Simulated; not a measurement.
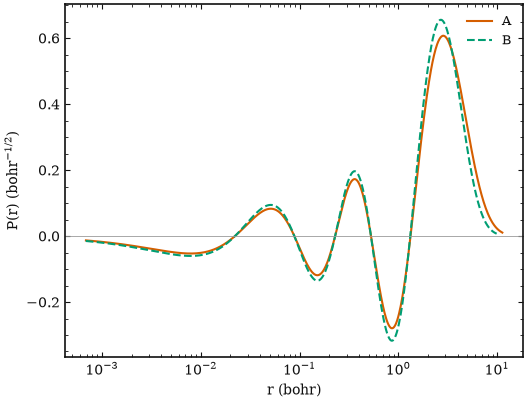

Two charge states of tantalum were computed: Ta in [Xe] 4f14 5d4 6s1; Ta⁺ in [Xe] 4f14 5d3 6s1. Method: scalar-relativistic Kohn-Sham, r2SCAN, spin-unpolarised, spherical densities, finite nucleus; computed with the in-house radial solver.

The plot shows P(r) = r R(r) of the 6s orbital in both runs (large components where relativistic).

Q: Which curve belongs to which run?

Answer: A is Ta in [Xe] 4f14 5d4 6s1 (⟨r⟩ = 3.42 bohr, eigenvalue −4.90 eV); B is Ta⁺ in [Xe] 4f14 5d3 6s1 (⟨r⟩ = 3.09 bohr, eigenvalue −11.5 eV). Fewer electrons screen less, so the orbital shrinks.

Time and hardware: of two timed runs behind this, the shorter took 0.1 s of wall time and the longer 0.11 s, on one thread (processor not recorded).
